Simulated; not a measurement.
# Thickness series of a Mo/GaN/Mo junction, part 5 of 7

Wanted: T(E), the conductance and its decay constant for Mo/GaN/Mo. Both electrodes are Mo bcc(001); the barrier is GaN zinc blende(001) (N and N faces). In the first transport cell, after relaxation, the nearest pair of electrode and barrier is Mo–N at 2.35 Å, along the normal, at the lower face and Mo–N at 2.35 Å, along the normal, at the upper one. All share a net of side 3.217 Å, which strains the lower electrode by +2.1 % and the barrier by +0.0 %, against typed lattice constants near PBE's. The first steps treat the bulk electrodes alone.

PBE DFT, plane waves, PAW files (the session's first sound run).

So far, transmission at the Fermi level (a spin, zone mean): step 4 (T(E) of the junction) 0.0486; step 5 (27 atoms, atomic planes in the barrier 5, gap between the …) 0.0622; step 6 (29 atoms, atomic planes in the barrier 7, gap between the …) 0.0384. Also channels of the lower lead: step 4 1.7.

## 7. Conductance on a fine mesh, 31 atoms

Level of this step: PBE DFT, plane waves, PAW files; ballistic transmission by layer matching between semi-infinite leads.

System of this step: Mo/GaN/Mo. The cell holds 31 atoms: 22 Mo, 5 N and 4 Ga. Its edges and angles: a = 3.217 Å, b = 3.217 Å, c = 56.333 Å, α = 90.0°, β = 90.0°, γ = 90.0°. Regions: left electrode, 11 atoms (11 Mo); barrier, 9 atoms (5 N and 4 Ga); right electrode, 11 atoms (11 Mo). Vacuum lies along c.

Barrier layers are added or taken out in the middle, and the relaxed faces stay.

input.yaml reads:

```yaml
crystal:
  lattice:
    - [3.217, 0.0, 0.0]
    - [0.0, 3.217, 0.0]
    - [0.0, 0.0, 56.3329620583]
  atoms:
    - { symbol: Mo, position: [0.0, 0.0, 0.124261174] }
    - { symbol: Mo, position: [0.5, 0.5, 0.1519820994] }
    - { symbol: Mo, position: [0.0, 0.0, 0.1797030248] }
    - { symbol: Mo, position: [0.5, 0.5, 0.2074239502] }
    - { symbol: Mo, position: [0.0, 0.0, 0.2351448756] }
    - { symbol: Mo, position: [0.5, 0.5, 0.262865801] }
    - { symbol: Mo, position: [0.0, 0.0, 0.2905867264] }
    - { symbol: Mo, position: [0.5, 0.5, 0.3183076518] }
    - { symbol: Mo, position: [0.0, 0.0, 0.3460285772] }
    - { symbol: Mo, position: [0.5, 0.5, 0.3737495026] }
    - { symbol: Mo, position: [0.0, 0.0, 0.3981251508] }
    - { symbol: "N", position: [0.5, 0.5, 0.4155109247] }
    - { symbol: Ga, position: [0.5, 0.0, 0.4386738487] }
    - { symbol: "N", position: [0.0, 0.0, 0.459467772] }
    - { symbol: Ga, position: [0.0, 0.5, 0.4798207843] }
    - { symbol: "N", position: [0.5, 0.5, 0.5000000125] }
    - { symbol: Ga, position: [0.5, 0.0, 0.5201792391] }
    - { symbol: "N", position: [0.0, 0.0, 0.5405322489] }
    - { symbol: Ga, position: [0.0, 0.5, 0.561326169] }
    - { symbol: "N", position: [0.5, 0.5, 0.5844890904] }
    - { symbol: Mo, position: [0.0, 0.0, 0.6018748564] }
    - { symbol: Mo, position: [0.5, 0.5, 0.6262504974] }
    - { symbol: Mo, position: [0.0, 0.0, 0.6539714228] }
    - { symbol: Mo, position: [0.5, 0.5, 0.6816923482] }
    - { symbol: Mo, position: [0.0, 0.0, 0.7094132736] }
    - { symbol: Mo, position: [0.5, 0.5, 0.737134199] }
    - { symbol: Mo, position: [0.0, 0.0, 0.7648551244] }
    - { symbol: Mo, position: [0.5, 0.5, 0.7925760498] }
    - { symbol: Mo, position: [0.0, 0.0, 0.8202969752] }
    - { symbol: Mo, position: [0.5, 0.5, 0.8480179006] }
    - { symbol: Mo, position: [0.0, 0.0, 0.875738826] }
kpoints:
  mp_grid: { grid: [8, 8, 1] }
scf:
  occupations: { method: fermi_dirac, width: 0.1 }
  max_iter: 150
hamiltonian:
  xc: pbe
output:
  transmission:
    kmesh: [26, 26]
    e_range: [-0.26, 0.27]
    de: 0.0375
    leads: [[4, 5], [25, 26]]
```

Command:

```bash
$ dft run input.yaml --threads 8 --pin off --max-ram 24576MiB --backend cpu --events-out ev --progress --plain --runs-dir out
```

Numbers of over 12 decimals in the logs are rounded to 6 here.

Output:

```text
[...]
Crystal: 31 atoms, lattice volume = 582.995 Å³
Basis set: ecut = 420 eV, 11397 PW (Γ)
Bands: 231, of which v1, the nominal top of the filled ones, is band 193 counted from 1 (192 counted from 0)
Symmetry: 8 space group operations
[...]
k-points: 15 of 64
[...]
channels       : 1.642012e0 a spin
[...]
slowest decay  : 0.0087 /Å at (0.3846, 0.3846)
[...]
filled         : 45.3 meV under the level at which it is neutral
    channels       : 1.612426e0 a spin
[...]
slowest decay  : 0.0214 /Å at (0.1923, 0.4615)
  junction   : crystal 0 to crystal 1, 14.73 to 41.44 Å
    transmission   : 3.615210e-2 a spin
[...]
resistance     : 4.4624e-2 Ω µm² beyond half of each lead's own
[key lines of the parts left out:]
SCF converged after 9 iterations
Free energy (F): -126079.340555 eV
Fermi energy:    13.522854 eV
```

It took 4.9 min on 8 threads of Arm Neoverse V2, shared host; peak memory 5.3 GiB.

One spin. The transmission, zone mean by energy, zero at the Fermi level:

```csv
energy (eV),"transmission, zone mean"
-0.260,0.0105
-0.223,0.00585
-0.185,0.00475
-0.147,0.00442
-0.110,0.00678
-0.072,0.0114
-0.035,0.0197
0.003,0.0362
0.040,0.0436
0.077,0.0360
0.115,0.0520
0.152,0.0609
0.190,0.0492
0.228,0.0436
0.265,0.0297
```

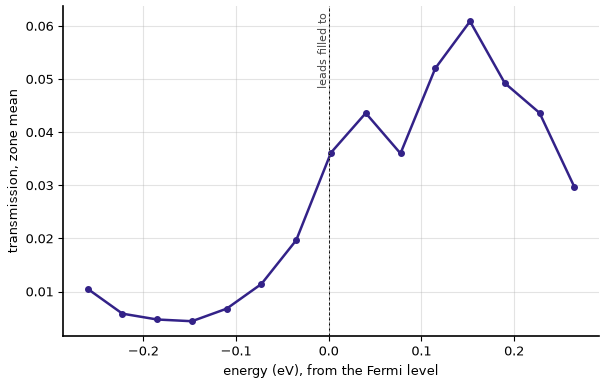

Transmission, zone mean against energy.

G = 2.2e13 S/m² (1/G = 0.0454 Ω µm²), 0.86 times the step before of this kind, a change inside the error estimates. The largest error estimate is 64 %, from the leads' potential steps. In the worse lead the potential repeats within 48 meV, which the program flags as too much for a lead, so G carries that doubt.

## 8. Conductance, atomic planes in the barrier 11, gap between the electrodes 13.75 Å

System of this step: Mo/GaN/Mo. The cell holds 33 atoms: 22 Mo, 6 N and 5 Ga. Cell: a = 3.217 Å, b = 3.217 Å, c = 58.606 Å, α = 90.0°, β = 90.0°, γ = 90.0°. Regions: left electrode, 11 atoms (11 Mo); barrier, 11 atoms (6 N and 5 Ga); right electrode, 11 atoms (11 Mo). Vacuum lies along c.

Barrier layers are added or taken out in the middle, and the relaxed faces stay.

input.yaml reads:

```yaml
crystal:
  lattice:
    - [3.217, 0.0, 0.0]
    - [0.0, 3.217, 0.0]
    - [0.0, 0.0, 58.6064733579]
  atoms:
    - { symbol: Mo, position: [0.0, 0.0, 0.1194407307] }
    - { symbol: Mo, position: [0.5, 0.5, 0.1460862828] }
    - { symbol: Mo, position: [0.0, 0.0, 0.1727318348] }
    - { symbol: Mo, position: [0.5, 0.5, 0.1993773869] }
    - { symbol: Mo, position: [0.0, 0.0, 0.226022939] }
    - { symbol: Mo, position: [0.5, 0.5, 0.2526684911] }
    - { symbol: Mo, position: [0.0, 0.0, 0.2793140432] }
    - { symbol: Mo, position: [0.5, 0.5, 0.3059595953] }
    - { symbol: Mo, position: [0.0, 0.0, 0.3326051474] }
    - { symbol: Mo, position: [0.5, 0.5, 0.3592506995] }
    - { symbol: Mo, position: [0.0, 0.0, 0.3826807472] }
    - { symbol: "N", position: [0.5, 0.5, 0.3993920776] }
    - { symbol: Ga, position: [0.5, 0.0, 0.4216564461] }
    - { symbol: "N", position: [0.0, 0.0, 0.4416437141] }
    - { symbol: Ga, position: [0.0, 0.5, 0.4612071754] }
    - { symbol: "N", position: [0.5, 0.5, 0.4806035941] }
    - { symbol: Ga, position: [0.5, 0.0, 0.5000000113] }
    - { symbol: "N", position: [0.0, 0.0, 0.5193964299] }
    - { symbol: Ga, position: [0.0, 0.5, 0.5387928471] }
    - { symbol: "N", position: [0.5, 0.5, 0.558356306] }
    - { symbol: Ga, position: [0.5, 0.0, 0.5783435709] }
    - { symbol: "N", position: [0.0, 0.0, 0.6006079369] }
    - { symbol: Mo, position: [0.5, 0.5, 0.6173192597] }
    - { symbol: Mo, position: [0.0, 0.0, 0.6407493005] }
    - { symbol: Mo, position: [0.5, 0.5, 0.6673948526] }
    - { symbol: Mo, position: [0.0, 0.0, 0.6940404047] }
    - { symbol: Mo, position: [0.5, 0.5, 0.7206859568] }
    - { symbol: Mo, position: [0.0, 0.0, 0.7473315089] }
    - { symbol: Mo, position: [0.5, 0.5, 0.773977061] }
    - { symbol: Mo, position: [0.0, 0.0, 0.8006226131] }
    - { symbol: Mo, position: [0.5, 0.5, 0.8272681652] }
    - { symbol: Mo, position: [0.0, 0.0, 0.8539137172] }
    - { symbol: Mo, position: [0.5, 0.5, 0.8805592693] }
kpoints:
  mp_grid: { grid: [8, 8, 1] }
scf:
  occupations: { method: fermi_dirac, width: 0.1 }
  max_iter: 150
hamiltonian:
  xc: pbe
output:
  transmission:
    kmesh: [26, 26]
    e_range: [-0.26, 0.27]
    de: 0.0375
    leads: [[4, 5], [27, 28]]
```

Output:

```text
[...]
Crystal: 33 atoms, lattice volume = 606.524 Å³
Basis set: ecut = 420 eV, 11867 PW (Γ)
Bands: 242, of which v1, the nominal top of the filled ones, is band 202 counted from 1 (201 counted from 0)
Symmetry: 8 space group operations
[...]
k-points: 15 of 64
[...]
channels       : 1.642012e0 a spin
[...]
slowest decay  : 0.0085 /Å at (0.3846, 0.3846)
[...]
filled         : 45.3 meV under the level at which it is neutral
    channels       : 1.612426e0 a spin
[...]
slowest decay  : 0.0214 /Å at (0.1923, 0.4615)
  junction   : crystal 0 to crystal 1, 14.73 to 43.72 Å
    transmission   : 1.731490e-2 a spin
[...]
resistance     : 6.9454e-2 Ω µm² beyond half of each lead's own
[key lines of the parts left out:]
SCF converged after 9 iterations
Free energy (F): -130247.247753 eV
Fermi energy:    13.438102 eV
```

It took 4.9 min on 8 threads; peak memory 5.8 GiB.

One spin. The transmission, zone mean by energy, zero at the Fermi level:

```
energy (eV)  transmission, zone mean
     -0.260                  0.00355
     -0.223                   0.0110
     -0.185                  0.00448
     -0.147                  0.00347
     -0.110                  0.00555
     -0.072                   0.0153
     -0.035                   0.0220
      0.003                   0.0173
      0.040                   0.0189
      0.077                   0.0232
      0.115                   0.0293
      0.152                   0.0378
      0.190                   0.0448
      0.228                   0.0410
      0.265                   0.0209
```

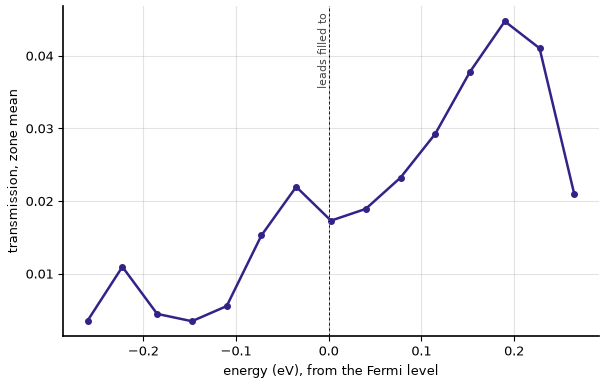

Transmission, zone mean, plotted against energy.

G = 1.4e13 S/m² (1/G = 0.0703 Ω µm²), 0.65 times the step before of this kind, a change inside the error estimates. The largest error estimate is 61 %, from the mesh across the current. In the worse lead the potential repeats within 48 meV, which the program flags as too much for a lead, so G carries that doubt.

## 9. Conductance, atomic planes in the barrier 13, gap between the electrodes 16.02 Å

System of this step: Mo/GaN/Mo. The cell holds 35 atoms: 22 Mo, 7 N and 6 Ga. Its edges and angles: a = 3.217 Å, b = 3.217 Å, c = 60.880 Å, α = 90.0°, β = 90.0°, γ = 90.0°. Regions: left electrode, 11 atoms (11 Mo); barrier, 13 atoms (7 N and 6 Ga); right electrode, 11 atoms (11 Mo). Vacuum lies along c.

Barrier layers are added or taken out in the middle, and the relaxed faces stay.

input.yaml reads:

```yaml
crystal:
  lattice:
    - [3.217, 0.0, 0.0]
    - [0.0, 3.217, 0.0]
    - [0.0, 0.0, 60.8799846574]
  atoms:
    - { symbol: Mo, position: [0.0, 0.0, 0.1149803181] }
    - { symbol: Mo, position: [0.5, 0.5, 0.1406308147] }
    - { symbol: Mo, position: [0.0, 0.0, 0.1662813112] }
    - { symbol: Mo, position: [0.5, 0.5, 0.1919318078] }
    - { symbol: Mo, position: [0.0, 0.0, 0.2175823044] }
    - { symbol: Mo, position: [0.5, 0.5, 0.243232801] }
    - { symbol: Mo, position: [0.0, 0.0, 0.2688832976] }
    - { symbol: Mo, position: [0.5, 0.5, 0.2945337942] }
    - { symbol: Mo, position: [0.0, 0.0, 0.3201842907] }
    - { symbol: Mo, position: [0.5, 0.5, 0.3458347873] }
    - { symbol: Mo, position: [0.0, 0.0, 0.3683898598] }
    - { symbol: "N", position: [0.5, 0.5, 0.3844771198] }
    - { symbol: Ga, position: [0.5, 0.0, 0.4059100444] }
    - { symbol: "N", position: [0.0, 0.0, 0.4251509049] }
    - { symbol: Ga, position: [0.0, 0.5, 0.4439837853] }
    - { symbol: "N", position: [0.5, 0.5, 0.4626558612] }
    - { symbol: Ga, position: [0.5, 0.0, 0.4813279357] }
    - { symbol: "N", position: [0.0, 0.0, 0.5000000115] }
    - { symbol: Ga, position: [0.0, 0.5, 0.518672086] }
    - { symbol: "N", position: [0.5, 0.5, 0.5373441619] }
    - { symbol: Ga, position: [0.5, 0.0, 0.5560162363] }
    - { symbol: "N", position: [0.0, 0.0, 0.5748491145] }
    - { symbol: Ga, position: [0.0, 0.5, 0.594089972] }
    - { symbol: "N", position: [0.5, 0.5, 0.6155228942] }
    - { symbol: Mo, position: [0.0, 0.0, 0.6316101468] }
    - { symbol: Mo, position: [0.5, 0.5, 0.6541652127] }
    - { symbol: Mo, position: [0.0, 0.0, 0.6798157093] }
    - { symbol: Mo, position: [0.5, 0.5, 0.7054662058] }
    - { symbol: Mo, position: [0.0, 0.0, 0.7311167024] }
    - { symbol: Mo, position: [0.5, 0.5, 0.756767199] }
    - { symbol: Mo, position: [0.0, 0.0, 0.7824176956] }
    - { symbol: Mo, position: [0.5, 0.5, 0.8080681922] }
    - { symbol: Mo, position: [0.0, 0.0, 0.8337186888] }
    - { symbol: Mo, position: [0.5, 0.5, 0.8593691853] }
    - { symbol: Mo, position: [0.0, 0.0, 0.8850196819] }
kpoints:
  mp_grid: { grid: [8, 8, 1] }
scf:
  occupations: { method: fermi_dirac, width: 0.1 }
  max_iter: 150
hamiltonian:
  xc: pbe
output:
  transmission:
    kmesh: [26, 26]
    e_range: [-0.26, 0.27]
    de: 0.0375
    leads: [[4, 5], [29, 30]]
```

Output:

```text
[...]
Crystal: 35 atoms, lattice volume = 630.052 Å³
Basis set: ecut = 420 eV, 12331 PW (Γ)
Bands: 253, of which v1, the nominal top of the filled ones, is band 211 counted from 1 (210 counted from 0)
Symmetry: 8 space group operations
[...]
k-points: 15 of 64
[...]
channels       : 1.642012e0 a spin
[...]
slowest decay  : 0.0087 /Å at (0.3846, 0.3846)
[...]
filled         : 45.4 meV under the level at which it is neutral
    channels       : 1.612426e0 a spin
[...]
slowest decay  : 0.0213 /Å at (0.1923, 0.4615)
  junction   : crystal 0 to crystal 1, 14.73 to 45.99 Å
    transmission   : 1.255713e-2 a spin
[...]
resistance     : 8.7806e-2 Ω µm² beyond half of each lead's own
[key lines of the parts left out:]
SCF converged after 10 iterations
Free energy (F): -134415.156974 eV
Fermi energy:    13.357086 eV
```

The job ended after 5.4 min (8 threads; peak memory 6.2 GiB; 32 min of CPU time).

One spin. The transmission, zone mean by energy, zero at the Fermi level:

| energy (eV) | transmission, zone mean |
| --- | --- |
| -0.260 | 0.00378 |
| -0.223 | 0.00296 |
| -0.185 | 0.00932 |
| -0.147 | 0.00631 |
| -0.110 | 0.0117 |
| -0.072 | 0.0162 |
| -0.035 | 0.0164 |
| 0.003 | 0.0126 |
| 0.040 | 0.0147 |
| 0.077 | 0.0203 |
| 0.115 | 0.0265 |
| 0.152 | 0.0381 |
| 0.190 | 0.0444 |
| 0.228 | 0.0449 |
| 0.265 | 0.0308 |

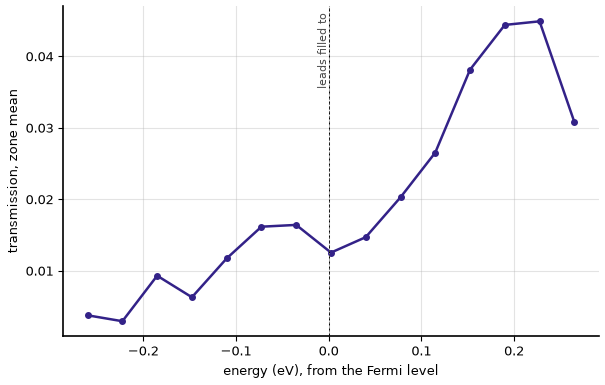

Transmission, zone mean against energy.

G = 1.1e13 S/m² (1/G = 0.0886 Ω µm²), 0.79 times the step before of this kind, a change inside the error estimates. The largest error estimate is 84 %, from the leads' potential steps. In the worse lead the potential repeats within 48 meV, which the program flags as too much for a lead, so G carries that doubt.

## 10. Conductance, atomic planes in the barrier 15, gap between the electrodes 18.3 Å

System of this step: Mo/GaN/Mo. The cell holds 37 atoms: 22 Mo, 8 N and 7 Ga. Its edges and angles: a = 3.217 Å, b = 3.217 Å, c = 63.153 Å, α = 90.0°, β = 90.0°, γ = 90.0°. Regions: left electrode, 11 atoms (11 Mo); barrier, 15 atoms (8 N and 7 Ga); right electrode, 11 atoms (11 Mo). Vacuum lies along c.

Barrier layers are added or taken out in the middle, and the relaxed faces stay.

input.yaml reads:

```yaml
crystal:
  lattice:
    - [3.217, 0.0, 0.0]
    - [0.0, 3.217, 0.0]
    - [0.0, 0.0, 63.153495957]
  atoms:
    - { symbol: Mo, position: [0.0, 0.0, 0.1108410531] }
    - { symbol: Mo, position: [0.5, 0.5, 0.1355681377] }
    - { symbol: Mo, position: [0.0, 0.0, 0.1602952224] }
    - { symbol: Mo, position: [0.5, 0.5, 0.185022307] }
    - { symbol: Mo, position: [0.0, 0.0, 0.2097493916] }
    - { symbol: Mo, position: [0.5, 0.5, 0.2344764762] }
    - { symbol: Mo, position: [0.0, 0.0, 0.2592035608] }
    - { symbol: Mo, position: [0.5, 0.5, 0.2839306455] }
    - { symbol: Mo, position: [0.0, 0.0, 0.3086577301] }
    - { symbol: Mo, position: [0.5, 0.5, 0.3333848147] }
    - { symbol: Mo, position: [0.0, 0.0, 0.3551279098] }
    - { symbol: "N", position: [0.5, 0.5, 0.3706360321] }
    - { symbol: Ga, position: [0.5, 0.0, 0.3912973764] }
    - { symbol: "N", position: [0.0, 0.0, 0.4098455703] }
    - { symbol: Ga, position: [0.0, 0.5, 0.4280004714] }
    - { symbol: "N", position: [0.5, 0.5, 0.4460003568] }
    - { symbol: Ga, position: [0.5, 0.0, 0.4640002409] }
    - { symbol: "N", position: [0.0, 0.0, 0.4820001264] }
    - { symbol: Ga, position: [0.0, 0.5, 0.5000000104] }
    - { symbol: "N", position: [0.5, 0.5, 0.5179998959] }
    - { symbol: Ga, position: [0.5, 0.0, 0.53599978] }
    - { symbol: "N", position: [0.0, 0.0, 0.5539996654] }
    - { symbol: Ga, position: [0.0, 0.5, 0.5719995495] }
    - { symbol: "N", position: [0.5, 0.5, 0.5901544484] }
    - { symbol: Ga, position: [0.5, 0.0, 0.6087026395] }
    - { symbol: "N", position: [0.0, 0.0, 0.6293639814] }
    - { symbol: Mo, position: [0.5, 0.5, 0.6448720966] }
    - { symbol: Mo, position: [0.0, 0.0, 0.6666151853] }
    - { symbol: Mo, position: [0.5, 0.5, 0.6913422699] }
    - { symbol: Mo, position: [0.0, 0.0, 0.7160693545] }
    - { symbol: Mo, position: [0.5, 0.5, 0.7407964392] }
    - { symbol: Mo, position: [0.0, 0.0, 0.7655235238] }
    - { symbol: Mo, position: [0.5, 0.5, 0.7902506084] }
    - { symbol: Mo, position: [0.0, 0.0, 0.814977693] }
    - { symbol: Mo, position: [0.5, 0.5, 0.8397047776] }
    - { symbol: Mo, position: [0.0, 0.0, 0.8644318623] }
    - { symbol: Mo, position: [0.5, 0.5, 0.8891589469] }
kpoints:
  mp_grid: { grid: [8, 8, 1] }
scf:
  occupations: { method: fermi_dirac, width: 0.1 }
  max_iter: 150
hamiltonian:
  xc: pbe
output:
  transmission:
    kmesh: [26, 26]
    e_range: [-0.26, 0.27]
    de: 0.0375
    leads: [[4, 5], [31, 32]]
```

Output:

```text
[...]
Crystal: 37 atoms, lattice volume = 653.581 Å³
Basis set: ecut = 420 eV, 12755 PW (Γ)
Bands: 264, of which v1, the nominal top of the filled ones, is band 220 counted from 1 (219 counted from 0)
Symmetry: 8 space group operations
[...]
k-points: 15 of 64
[...]
channels       : 1.642012e0 a spin
[...]
slowest decay  : 0.0084 /Å at (0.3846, 0.3846)
[...]
filled         : 45.3 meV under the level at which it is neutral
    channels       : 1.612426e0 a spin
[...]
slowest decay  : 0.0213 /Å at (0.1923, 0.4615)
  junction   : crystal 0 to crystal 1, 14.73 to 48.26 Å
    transmission   : 8.909902e-3 a spin
[...]
resistance     : 1.1899e-1 Ω µm² beyond half of each lead's own
[key lines of the parts left out:]
SCF converged after 10 iterations
Free energy (F): -138583.066406 eV
Fermi energy:    13.280126 eV
```

It took 5.5 min on 8 threads; peak memory 6.7 GiB; 32 min of CPU time.

G = 8.3e12 S/m² (1/G = 0.120 Ω µm²), 0.74 times the step before of this kind, a change inside the error estimates. The largest error estimate is 93 %, from the leads' potential steps. In the worse lead the potential repeats within 48 meV, which the program flags as too much for a lead, so G carries that doubt.

[end of part 5 of 7]

[Logs are printed without paths, hosts, clocks, repeated set-up lines and the standing remarks that a program may print on its own settings, such as how far it seeks lower states.]

[Hosts, paths, dates, database ids (printed as entryN), source tags and the programs' standing remarks are cut or masked in the printed files.]
